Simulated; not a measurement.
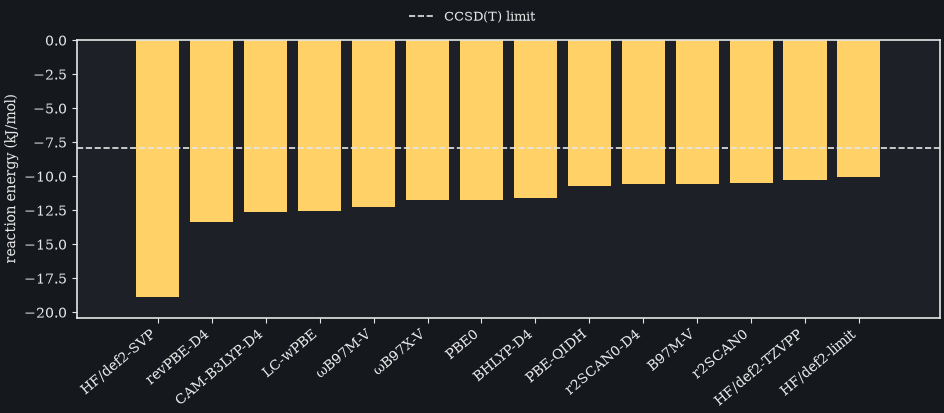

Electronic reaction energy of CH₄BFSi (F[SiH]1BC1) + GeNH₅O ([NH2][GeH2][OH]) → CH₅BOSi (O[SiH]1BC1) + GeNH₄F ([NH2][GeH2][F]) (SMILES in brackets) at several levels (functionals in def2-TZVPP unless a basis is named), isolated molecules at PBE0-D4 triple-zeta geometries, minima by their frequencies, no zero-point or thermal terms. The line is frozen-core CCSD(T) at the basis limit (MP2 extrapolated from triple and quadruple zeta, plus CCSD(T) less MP2 in a smaller set). PBE-QIDH holds a correlation term that converges slowly with the basis, so part of the distance to the limit is basis error. No dispersion term is added to LC-wPBE, PBE0, PBE-QIDH and r2SCAN0. The distance of HF/def2-SVP to the limit includes basis error.

**What range do the values span, the line included?**

From −18.9 kJ/mol (HF/def2-SVP) to −7.9 kJ/mol (CCSD(T) limit).

**Which level comes closest to the line (CCSD(T) limit), and which misses most?**

Closest HF/def2-limit (−10.1 kJ/mol), against −7.9 kJ/mol; farthest HF/def2-SVP (−18.9 kJ/mol).

Note: no scalar relativity up to krypton; outer-core shells are correlated without core-valence functions, which makes the correlated values less sure.
